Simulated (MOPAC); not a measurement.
**C₂H₅AlBClO: geometry relaxation (part 1 of 3)**

The run: geometry relaxation of C₂H₅AlBClO, SMILES [AlH2][CH]1BC(Cl)O1. Method and program: MNDOD, closed shell, COSMO solvent water (MOPAC 23.2.5).

The geometry: force field.

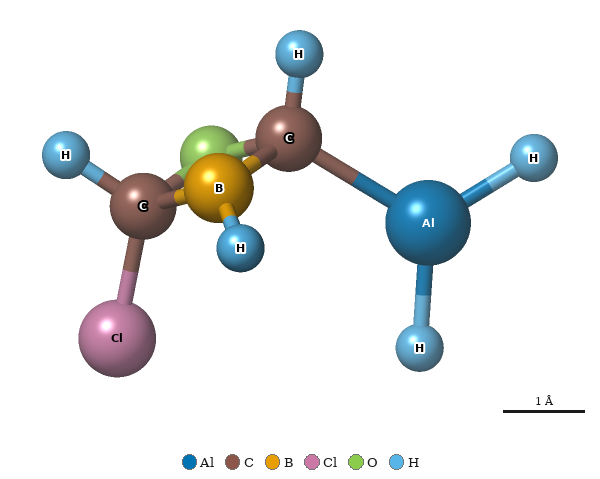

*The starting structure (ball-and-stick view, seen on its broad side). Sticks mark near contacts.*

Bond lengths as drawn: Al–C 2.07 Å, Al–H 1.56 to 1.58 Å, B–C 1.53 to 1.58 Å, B–H 1.21 Å, C–Cl 1.74 Å, C–H 1.07 to 1.15 Å and C–O 1.40 to 1.42 Å.

**The input (mol.mop)**
```
EPS=78.4 LBFGS ITRY=60 CYCLES=200 PL DAMP=0.2 PULAY MOZYME MNDOD AUX(PRECISION=6) THREADS=1
C2H5AlBClO

Al  0.71900 1 -1.89970 1 -0.22730 1
C  -0.42870 1 -0.23470 1 -0.65590 1
B   0.36970 1  1.12520 1 -0.53010 1
C  -0.63500 1  1.30840 1  0.60700 1
Cl  0.00820 1  1.36400 1  2.22320 1
O  -1.30990 1  0.07620 1  0.38170 1
H   1.54190 1 -1.90940 1  1.11870 1
H   0.62220 1 -3.12130 1 -1.19110 1
H  -0.95850 1 -0.28060 1 -1.58360 1
H   1.55700 1  1.37960 1 -0.54800 1
H  -1.42060 1  2.13520 1  0.42600 1
```

**File mol.xyz**
```
11
C2H5AlBClO
Al     0.719000    -1.899700    -0.227300
C     -0.428700    -0.234700    -0.655900
B      0.369700     1.125200    -0.530100
C     -0.635000     1.308400     0.607000
Cl     0.008200     1.364000     2.223200
O     -1.309900     0.076200     0.381700
H      1.541900    -1.909400     1.118700
H      0.622200    -3.121300    -1.191100
H     -0.958500    -0.280600    -1.583600
H      1.557000     1.379600    -0.548000
H     -1.420600     2.135200     0.426000
```

Run on 1 thread of Arm Neoverse N1, 16 GiB of memory available, shared host.

Run as:
```bash
obabel mol.xyz -omop -xk "EPS=78.4 LBFGS ITRY=60 CYCLES=200 PL DAMP=0.2 PULAY MOZYME MNDOD AUX(PRECISION=6) THREADS=1" -O mol.mop
mopac mol.mop
```

**The program's output**
```
MOPAC v23.2.5
MNDOD CALCULATION RESULTS

 *  MNDOD      - The MNDOD Hamiltonian to be used
 *  MOZYME     - USE LOCALIZED M.O.s IN SOLVING THE SCF EQUATIONS
 *  EPS=78.4   - USE COSMO IMPLICIT SOLVATION MODEL
 *  PULAY      - PULAY'S METHOD TO BE USED IN SCF
 *  LBFGS      - USE THE LBFGS GEOMETRY OPTIMIZER
 *  THREADS=1  - MULTI-THREADING NOT USED
 *  CYCLES=    - DO A MAXIMUM OF 200 STEPS
 *  ITRY=      - DO A MAXIMUM OF    60 ITERATIONS FOR SCF
 *  DAMP=      - DAMP SCF OSCILLATIONS USING DAMP=  0.20
 *  AUX        - OUTPUT AUXILIARY INFORMATION
 *  PL         - MONITOR CONVERGENCE IN DENSITY MATRIX
EPS=78.4 LBFGS ITRY=60 CYCLES=200 PL DAMP=0.2 PULAY MOZYME MNDOD AUX(PRECISION=6) THREADS=1
 C2H5AlBClO

   ATOM   CHEMICAL          X               Y               Z
  NUMBER   SYMBOL      (ANGSTROMS)     (ANGSTROMS)     (ANGSTROMS)

     1      Al          0.71900000  *  -1.89970000  *  -0.22730000  *
     2       C         -0.42870000  *  -0.23470000  *  -0.65590000  *
     3       B          0.36970000  *   1.12520000  *  -0.53010000  *
     4       C         -0.63500000  *   1.30840000  *   0.60700000  *
     5      Cl          0.00820000  *   1.36400000  *   2.22320000  *
     6       O         -1.30990000  *   0.07620000  *   0.38170000  *
     7       H          1.54190000  *  -1.90940000  *   1.11870000  *
     8       H          0.62220000  *  -3.12130000  *  -1.19110000  *
     9       H         -0.95850000  *  -0.28060000  *  -1.58360000  *
    10       H          1.55700000  *   1.37960000  *  -0.54800000  *
    11       H         -1.42060000  *   2.13520000  *   0.42600000  *

          CARTESIAN COORDINATES

    NO.       ATOM           X           Y           Z

     1        Al          0.7190     -1.8997     -0.2273
     2         C         -0.4287     -0.2347     -0.6559
     3         B          0.3697      1.1252     -0.5301
     4         C         -0.6350      1.3084      0.6070
     5        Cl          0.0082      1.3640      2.2232
     6         O         -1.3099      0.0762      0.3817
     7         H          1.5419     -1.9094      1.1187
     8         H          0.6222     -3.1213     -1.1911
     9         H         -0.9585     -0.2806     -1.5836
    10         H          1.5570      1.3796     -0.5480
    11         H         -1.4206      2.1352      0.4260

           Empirical Formula: C2 H5 O Al B Cl  =    11 atoms

      MOLECULAR POINT GROUP   :   C1

          NO CHARGES FOUND.

          COMPUTED CHARGE ON SYSTEM: +0

          Geometry optimization using L-BFGS

 PLS ESCF USING THE OLD LMOs:     4439.506260 KCAL/MOL

 ITER.      1 PLS= 0.916E+01           ENERGY    4158.13385 DELTAE 4158.1338470
 ITER.      2 PLS= 0.755E+01           ENERGY    3905.07989 DELTAE -253.0539571
 ITER.      3 PLS= 0.613E+01           ENERGY    3046.23010 DELTAE -858.8497903
 ITER.      4 PLS= 0.659E+01           ENERGY    3267.94572 DELTAE  221.7156231
 ITER.      5 PLS= 0.660E+01           ENERGY    3448.89127 DELTAE  180.9455478
 ITER.      6 PLS= 0.313E+01           ENERGY    3448.53814 DELTAE   -0.3531354
 ITER.      7 PLS= 0.435E+01           ENERGY    3413.24008 DELTAE  -35.2980586
 ITER.      8 PLS= 0.285E+01           ENERGY    3241.75508 DELTAE -171.4849917
 ITER.      9 PLS= 0.238E+01           ENERGY    3136.49974 DELTAE -105.2553493
 ITER.     10 PLS= 0.362E+01           ENERGY    3197.58769 DELTAE   61.0879571
 ITER.     11 PLS= 0.268E+01           ENERGY    2973.67997 DELTAE -223.9077263
 ITER.     12 PLS= 0.292E+01           ENERGY    2022.41274 DELTAE -951.2672229
 ITER.     13 PLS= 0.244E+01           ENERGY    2604.48887 DELTAE  582.0761252
 ITER.     14 PLS= 0.315E+01           ENERGY    2493.73855 DELTAE -110.7503141
 ITER.     15 PLS= 0.314E+01           ENERGY    2299.65552 DELTAE -194.0830327
 ITER.     16 PLS= 0.296E+01           ENERGY    2312.32630 DELTAE   12.6707760
 ITER.     17 PLS= 0.116E+01           ENERGY    2237.43007 DELTAE  -74.8962246
 ITER.     18 PLS= 0.116E+01           ENERGY    2148.50600 DELTAE  -88.9240718
 ITER.     19 PLS= 0.126E+01           ENERGY    2075.72385 DELTAE  -72.7821484
 ITER.     20 PLS= 0.115E+01           ENERGY    1987.02523 DELTAE  -88.6986212
 ITER.     21 PLS= 0.113E+01           ENERGY    1896.30855 DELTAE  -90.7166838
 ITER.     22 PLS= 0.122E+01           ENERGY    1805.04464 DELTAE  -91.2639061
 ITER.     23 PLS= 0.109E+01           ENERGY    1713.43734 DELTAE  -91.6072976
 ITER.     24 PLS= 0.113E+01           ENERGY    1622.62372 DELTAE  -90.8136195
 ITER.     25 PLS= 0.139E+01           ENERGY    1526.29324 DELTAE  -96.3304857
 ITER.     26 PLS= 0.126E+01           ENERGY    1440.27366 DELTAE  -86.0195815
 ITER.     27 PLS= 0.132E+01           ENERGY    1363.13555 DELTAE  -77.1381123
 ITER.     28 PLS= 0.158E+01           ENERGY    1274.40600 DELTAE  -88.7295452
 ITER.     29 PLS= 0.138E+01           ENERGY    1188.74243 DELTAE  -85.6635679
 ITER.     30 PLS= 0.139E+01           ENERGY    1110.95199 DELTAE  -77.7904406
 ITER.     31 PLS= 0.156E+01           ENERGY    1015.70602 DELTAE  -95.2459705
 ITER.     32 PLS= 0.135E+01           ENERGY     926.97454 DELTAE  -88.7314833
 ITER.     33 PLS= 0.131E+01           ENERGY     843.86059 DELTAE  -83.1139499
 ITER.     34 PLS= 0.141E+01           ENERGY     743.21125 DELTAE -100.6493393
 ITER.     35 PLS= 0.121E+01           ENERGY     648.84690 DELTAE  -94.3643523
 ITER.     36 PLS= 0.117E+01           ENERGY     557.01233 DELTAE  -91.8345629
 ITER.     37 PLS= 0.124E+01           ENERGY     475.61208 DELTAE  -81.4002551
 ITER.     38 PLS= 0.103E+01           ENERGY     406.33621 DELTAE  -69.2758698
 ITER.     39 PLS= 0.977E+00           ENERGY     339.11265 DELTAE  -67.2235563
 ITER.     40 PLS= 0.102E+01           ENERGY     264.93778 DELTAE  -74.1748711
 ITER.     41 PLS= 0.852E+00           ENERGY     194.68687 DELTAE  -70.2509108
 ITER.     42 PLS= 0.800E+00           ENERGY     145.74541 DELTAE  -48.9414569
 ITER.     43 PLS= 0.834E+00           ENERGY      90.68157 DELTAE  -55.0638460
 ITER.     44 PLS= 0.697E+00           ENERGY      69.94297 DELTAE  -20.7386026
 ITER.     45 PLS= 0.654E+00           ENERGY      59.01946 DELTAE  -10.9235090
 ITER.     46 PLS= 0.682E+00           ENERGY      46.09625 DELTAE  -12.9232094
 ITER.     47 PLS= 0.566E+00           ENERGY      33.81837 DELTAE  -12.2778786
 ITER.     48 PLS= 0.531E+00           ENERGY     -34.24186 DELTAE  -68.0602269
 ITER.     49 PLS= 0.785E+00           ENERGY       7.21252 DELTAE   41.4543778
 ITER.     50 PLS= 0.438E+00           ENERGY      20.90066 DELTAE   13.6881361
 ITER.     51 PLS= 0.382E+00           ENERGY      20.04978 DELTAE   -0.8508799
 ITER.     52 PLS= 0.357E+00           ENERGY      19.54111 DELTAE   -0.5086679
 ITER.     53 PLS= 0.325E+00           ENERGY      19.02605 DELTAE   -0.5150556
 ITER.     54 PLS= 0.300E+00           ENERGY      14.00930 DELTAE   -5.0167486
 ITER.     55 PLS= 0.496E+00           ENERGY      17.94248 DELTAE    3.9331780
 ITER.     56 PLS= 0.240E+00           ENERGY      17.67191 DELTAE   -0.2705733
 ITER.     57 PLS= 0.221E+00           ENERGY      14.71024 DELTAE   -2.9616645
 ITER.     58 PLS= 0.377E+00           ENERGY      17.08804 DELTAE    2.3777930
 ITER.     59 PLS= 0.175E+00           ENERGY      16.94133 DELTAE   -0.1467089
 ITER.     60 PLS= 0.161E+00           ENERGY      14.96257 DELTAE   -1.9787528
 ITER.     61 PLS= 0.298E+00           ENERGY      16.60321 DELTAE    1.6406320
 CYCLE:     1 TIME:   0.148 TIME LEFT:  2.00D  GRAD.:   206.518 HEAT:  16.60321
 ITER.      1 PLS= 0.125E+00           ENERGY      16.21300 DELTAE   -0.3902076
 ITER.      2 PLS= 0.116E+00           ENERGY      16.08005 DELTAE   -0.1329479
 ITER.      3 PLS= 0.106E+00           ENERGY      15.81280 DELTAE   -0.2672472
 ITER.      4 PLS= 0.120E+00           ENERGY      15.90446 DELTAE    0.0916609
 ITER.      5 PLS= 0.888E-01           ENERGY      15.86100 DELTAE   -0.0434620
 ITER.      6 PLS= 0.820E-01           ENERGY      15.82025 DELTAE   -0.0407484
 ITER.      7 PLS= 0.757E-01           ENERGY      15.78544 DELTAE   -0.0348115
 ITER.      8 PLS= 0.698E-01           ENERGY      15.75578 DELTAE   -0.0296672
 CYCLE:     2 TIME:   0.031 TIME LEFT:  2.00D  GRAD.:   203.087 HEAT:  15.75578
 ITER.      1 PLS= 0.644E-01           ENERGY      18.07158 DELTAE    2.3158093
 ITER.      2 PLS= 0.693E+00           ENERGY      14.52525 DELTAE   -3.5463348
 ITER.      3 PLS= 0.592E+00           ENERGY      -1.05448 DELTAE  -15.5797262
 ITER.      4 PLS= 0.694E+00           ENERGY       9.67502 DELTAE   10.7294959
 ITER.      5 PLS= 0.422E+00           ENERGY       8.47354 DELTAE   -1.2014761
 ITER.      6 PLS= 0.370E+00           ENERGY      -0.35688 DELTAE   -8.8304193
 ITER.      7 PLS= 0.491E+00           ENERGY       6.56083 DELTAE    6.9177064
 ITER.      8 PLS= 0.266E+00           ENERGY       6.07483 DELTAE   -0.4859979
 ITER.      9 PLS= 0.237E+00           ENERGY       0.52669 DELTAE   -5.5481412
 ITER.     10 PLS= 0.350E+00           ENERGY       5.17350 DELTAE    4.6468126
 ITER.     11 PLS= 0.173E+00           ENERGY       4.94794 DELTAE   -0.2255656
 ITER.     12 PLS= 0.155E+00           ENERGY       4.76011 DELTAE   -0.1878296
 ITER.     13 PLS= 0.139E+00           ENERGY       4.60268 DELTAE   -0.1574258
 ITER.     14 PLS= 0.126E+00           ENERGY       4.46993 DELTAE   -0.1327484
 CYCLE:     3 TIME:   0.047 TIME LEFT:  2.00D  GRAD.:   210.721 HEAT:  4.469935
 ITER.      1 PLS= 0.113E+00           ENERGY      25.67048 DELTAE   21.2005411
 ITER.      2 PLS= 0.567E+00           ENERGY      22.65739 DELTAE   -3.0130909
 ITER.      3 PLS= 0.451E+00           ENERGY      10.63685 DELTAE  -12.0205380
 ITER.      4 PLS= 0.540E+00           ENERGY      19.05591 DELTAE    8.4190675
 ITER.      5 PLS= 0.324E+00           ENERGY      18.24418 DELTAE   -0.8117386
 ITER.      6 PLS= 0.283E+00           ENERGY      13.19390 DELTAE   -5.0502723
 ITER.      7 PLS= 0.376E+00           ENERGY      17.05195 DELTAE    3.8580477
 ITER.      8 PLS= 0.202E+00           ENERGY      16.76343 DELTAE   -0.2885190
 ITER.      9 PLS= 0.180E+00           ENERGY      14.39049 DELTAE   -2.3729451
 ITER.     10 PLS= 0.255E+00           ENERGY      16.28571 DELTAE    1.8952264
 ITER.     11 PLS= 0.132E+00           ENERGY      16.16375 DELTAE   -0.1219650
 ITER.     12 PLS= 0.119E+00           ENERGY      14.84735 DELTAE   -1.3163961
 ITER.     13 PLS= 0.181E+00           ENERGY      15.94165 DELTAE    1.0942976
 ITER.     14 PLS= 0.891E-01           ENERGY      15.88271 DELTAE   -0.0589399
 ITER.     15 PLS= 0.810E-01           ENERGY      15.83489 DELTAE   -0.0478247
 ITER.     16 PLS= 0.738E-01           ENERGY      15.79480 DELTAE   -0.0400823
 CYCLE:     4 TIME:   0.055 TIME LEFT:  2.00D  GRAD.:   217.695 HEAT:  15.79480
 ITER.      1 PLS= 0.673E-01           ENERGY      19.45727 DELTAE    3.6624683
 ITER.      2 PLS= 0.687E+00           ENERGY      15.80191 DELTAE   -3.6553640
 ITER.      3 PLS= 0.584E+00           ENERGY      -0.78148 DELTAE  -16.5833850
 ITER.      4 PLS= 0.702E+00           ENERGY      10.96101 DELTAE   11.7424892
 ITER.      5 PLS= 0.398E+00           ENERGY       9.82068 DELTAE   -1.1403320
 ITER.      6 PLS= 0.348E+00           ENERGY       2.20070 DELTAE   -7.6199784
 ITER.      7 PLS= 0.453E+00           ENERGY       8.09027 DELTAE    5.8895638
 ITER.      8 PLS= 0.250E+00           ENERGY       7.65931 DELTAE   -0.4309565
 ITER.      9 PLS= 0.222E+00           ENERGY       3.26692 DELTAE   -4.3923845
 ITER.     10 PLS= 0.319E+00           ENERGY       6.89661 DELTAE    3.6296820
 ITER.     11 PLS= 0.162E+00           ENERGY       6.70506 DELTAE   -0.1915485
 ITER.     12 PLS= 0.145E+00           ENERGY       6.54746 DELTAE   -0.1575975
 ITER.     13 PLS= 0.130E+00           ENERGY       6.41670 DELTAE   -0.1307635
 CYCLE:     5 TIME:   0.039 TIME LEFT:  2.00D  GRAD.:   239.751 HEAT:  6.416697
 ITER.      1 PLS= 0.117E+00           ENERGY      -2.41084 DELTAE   -8.8275362
 ITER.      2 PLS= 0.259E+00           ENERGY      -2.84412 DELTAE   -0.4332819
 ITER.      3 PLS= 0.194E+00           ENERGY      -4.44773 DELTAE   -1.6036058
 ITER.      4 PLS= 0.184E+00           ENERGY      -3.41201 DELTAE    1.0357179
 ITER.      5 PLS= 0.105E+00           ENERGY      -3.53550 DELTAE   -0.1234912
 ITER.      6 PLS= 0.924E-01           ENERGY      -4.04699 DELTAE   -0.5114882
 ITER.      7 PLS= 0.988E-01           ENERGY      -3.70022 DELTAE    0.3467737
 ITER.      8 PLS= 0.686E-01           ENERGY      -3.73905 DELTAE   -0.0388324
 CYCLE:     6 TIME:   0.023 TIME LEFT:  2.00D  GRAD.:    66.781 HEAT: -3.739047
 ITER.      1 PLS= 0.599E-01           ENERGY      -5.84335 DELTAE   -2.1042984
 ITER.      2 PLS= 0.836E-01           ENERGY      -5.86228 DELTAE   -0.0189381
 ITER.      3 PLS= 0.722E-01           ENERGY      -5.92328 DELTAE   -0.0609955
 ITER.      4 PLS= 0.636E-01           ENERGY      -5.96884 DELTAE   -0.0455634
 CYCLE:     7 TIME:   0.023 TIME LEFT:  2.00D  GRAD.:    44.478 HEAT: -5.968843
 ITER.      1 PLS= 0.561E-01           ENERGY      -8.00482 DELTAE   -2.0359811
 ITER.      2 PLS= 0.179E+00           ENERGY      -8.20426 DELTAE   -0.1994405
 ITER.      3 PLS= 0.156E+00           ENERGY      -9.13092 DELTAE   -0.9266567
 ITER.      4 PLS= 0.166E+00           ENERGY      -8.55849 DELTAE    0.5724315
 ITER.      5 PLS= 0.115E+00           ENERGY      -8.65530 DELTAE   -0.0968084
 ITER.      6 PLS= 0.101E+00           ENERGY      -8.73052 DELTAE   -0.0752197
 ITER.      7 PLS= 0.884E-01           ENERGY      -8.78992 DELTAE   -0.0593978
 ITER.      8 PLS= 0.778E-01           ENERGY      -8.83748 DELTAE   -0.0475687
 CYCLE:     8 TIME:   0.031 TIME LEFT:  2.00D  GRAD.:    38.997 HEAT: -8.837484
 ITER.      1 PLS= 0.685E-01           ENERGY      -8.52992 DELTAE    0.3075620
 ITER.      2 PLS= 0.158E+00           ENERGY      -8.79030 DELTAE   -0.2603751
 ITER.      3 PLS= 0.129E+00           ENERGY     -10.51064 DELTAE   -1.7203470
 ITER.      4 PLS= 0.161E+00           ENERGY      -9.26252 DELTAE    1.2481269
 ITER.      5 PLS= 0.919E-01           ENERGY      -9.38277 DELTAE   -0.1202564
 ITER.      6 PLS= 0.809E-01           ENERGY     -10.23160 DELTAE   -0.8488232
 ITER.      7 PLS= 0.105E+00           ENERGY      -9.58181 DELTAE    0.6497868
 ITER.      8 PLS= 0.668E-01           ENERGY      -9.63504 DELTAE   -0.0532299
 ITER.      9 PLS= 0.617E-01           ENERGY      -9.67855 DELTAE   -0.0435064
 ITER.     10 PLS= 0.570E-01           ENERGY      -9.71439 DELTAE   -0.0358391
 ITER.     11 PLS= 0.527E-01           ENERGY      -9.74399 DELTAE   -0.0296068
 CYCLE:     9 TIME:   0.031 TIME LEFT:  2.00D  GRAD.:    56.824 HEAT: -9.743992
 ITER.      1 PLS= 0.486E-01           ENERGY     -10.27038 DELTAE   -0.5263867
 ITER.      2 PLS= 0.753E-01           ENERGY     -10.24458 DELTAE    0.0257961
 ITER.      3 PLS= 0.611E-01           ENERGY     -10.27142 DELTAE   -0.0268379
 ITER.      4 PLS= 0.490E-01           ENERGY     -10.29053 DELTAE   -0.0191082
 CYCLE:    10 TIME:   0.016 TIME LEFT:  2.00D  GRAD.:    16.647 HEAT: -10.29053
 ITER.      1 PLS= 0.395E-01           ENERGY     -10.57469 DELTAE   -0.2841609
 ITER.      2 PLS= 0.406E-01           ENERGY     -10.53497 DELTAE    0.0397172
 ITER.      3 PLS= 0.355E-01           ENERGY     -10.55227 DELTAE   -0.0172993
 ITER.      4 PLS= 0.326E-01           ENERGY     -10.56586 DELTAE   -0.0135929
 ITER.      5 PLS= 0.298E-01           ENERGY     -10.57675 DELTAE   -0.0108882
 ITER.      6 PLS= 0.273E-01           ENERGY     -10.58560 DELTAE   -0.0088476
 CYCLE:    11 TIME:   0.023 TIME LEFT:  2.00D  GRAD.:    14.108 HEAT: -10.58560
 ITER.      1 PLS= 0.250E-01           ENERGY     -10.63939 DELTAE   -0.0537876
 ITER.      2 PLS= 0.989E-01           ENERGY     -10.72437 DELTAE   -0.0849865
 ITER.      3 PLS= 0.864E-01           ENERGY     -10.83876 DELTAE   -0.1143816
 ITER.      4 PLS= 0.790E-01           ENERGY     -10.92693 DELTAE   -0.0881784
 ITER.      5 PLS= 0.723E-01           ENERGY     -10.99639 DELTAE   -0.0694530
 ITER.      6 PLS= 0.661E-01           ENERGY     -11.05205 DELTAE   -0.0556582
 ITER.      7 PLS= 0.605E-01           ENERGY     -11.09724 DELTAE   -0.0451947
 ITER.      8 PLS= 0.553E-01           ENERGY     -11.13433 DELTAE   -0.0370919
 ITER.      9 PLS= 0.506E-01           ENERGY     -11.16500 DELTAE   -0.0306709
 CYCLE:    12 TIME:   0.031 TIME LEFT:  2.00D  GRAD.:    24.512 HEAT: -11.16500
 ITER.      1 PLS= 0.464E-01           ENERGY     -11.24712 DELTAE   -0.0821204
 ITER.      2 PLS= 0.863E-01           ENERGY     -11.23749 DELTAE    0.0096303
 ITER.      3 PLS= 0.724E-01           ENERGY     -11.28182 DELTAE   -0.0443236
 ITER.      4 PLS= 0.614E-01           ENERGY     -11.31587 DELTAE   -0.0340521
 ITER.      5 PLS= 0.525E-01           ENERGY     -11.34271 DELTAE   -0.0268448
 ITER.      6 PLS= 0.452E-01           ENERGY     -11.36429 DELTAE   -0.0215791
 ITER.      7 PLS= 0.391E-01           ENERGY     -11.38192 DELTAE   -0.0176241
 ITER.      8 PLS= 0.341E-01           ENERGY     -11.39649 DELTAE   -0.0145718
 ITER.      9 PLS= 0.304E-01           ENERGY     -11.40866 DELTAE   -0.0121715
 CYCLE:    13 TIME:   0.039 TIME LEFT:  2.00D  GRAD.:    27.933 HEAT: -11.40866
 ITER.      1 PLS= 0.278E-01           ENERGY     -11.62486 DELTAE   -0.2162025
 ITER.      2 PLS= 0.424E-01           ENERGY     -11.56799 DELTAE    0.0568752
 ITER.      3 PLS= 0.339E-01           ENERGY     -11.57784 DELTAE   -0.0098531
 ITER.      4 PLS= 0.279E-01           ENERGY     -11.58577 DELTAE   -0.0079284
```

The MOPAC run behind this (11 atoms in its input) took 1.7 s on one thread of Arm Neoverse N1. The machine was shared with other jobs.
